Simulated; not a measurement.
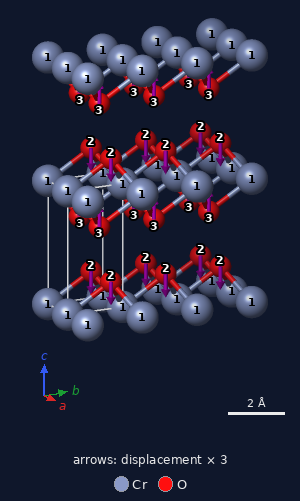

This is a relaxation of solid CrO2 (built on the CdI2 type). The starting structure is drawn; purple arrows show the displacements (the part carried along by the change of the cell is left out), 3 times their true length.

A ball-and-stick model of the cell of the calculation, repeated 2 × 3 × 2 with one cell outlined, seen slightly off an axis.

The calculation used an electronic-structure code, DFT PBEsol, scalar-relativistic, plane waves, PAW. (plane-wave cutoff 420 eV; k-point mesh 12 × 12 × 8; occupations gaussian; smearing width 0.05 eV; collinear spin; cell and atoms relaxed; force threshold 0.01 eV/Å; at most 60 steps)

What happened in the run?

Answer. The largest moves relative to the cell, 0.28 Å, are those of O2 and O3. O3 goes along +c. Cr stays in place. Cell: a = b 2.762 → 2.857 Å (+3.5 %), c 4.455 → 4.871 Å (+9.3 %). Volume +17.0 %. Some distances before and after: Cr1–Cr1 2.762 → 2.857 Å, Cr1–O2 1.950 → 1.901 Å. Bond angles that change, for instance: O2–Cr1–O2 90.2° → 97.4°, O2–Cr1–O3 89.8° → 82.6°, Cr1–O2–Cr1 90.2° → 97.4°. The space group stays P-3m1 (No. 164). After 17 accepted moves (24 points after the start) the energy has fallen by 150 meV per atom. The largest force component goes from 2.5 to 0.00017 eV/Å. The pressure goes from −9.75 to 0.01 GPa. At 7 points the geometry stayed and the basis and grid were re-selected for the new cell (energy shift of 7.8 meV per atom at most each time). The run took roughly 8 core-minutes on a shared host.
